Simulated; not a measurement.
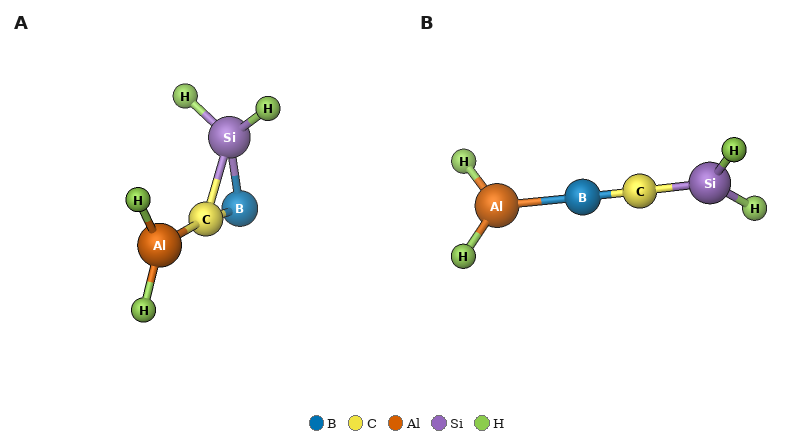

2 stationary structures of one formula. Geometries: PBE-D4/def2-SVP. Electronic energies: PBE-D4/def2-SVP, without zero-point energy. No frequency run is at hand to confirm each as a minimum. Each is one conformer, not always the lowest.

Question: Rank them by energy, lowest first.

Answer: B is lowest; A lies 0.117 eV above it.

Cost: of two timed runs behind this (inputs of 8 atoms), the shorter took 23 s of wall time and the longer 35 s, on 2 threads of Intel Xeon 6975P-C. The hosts were shared, and the program was a development build.
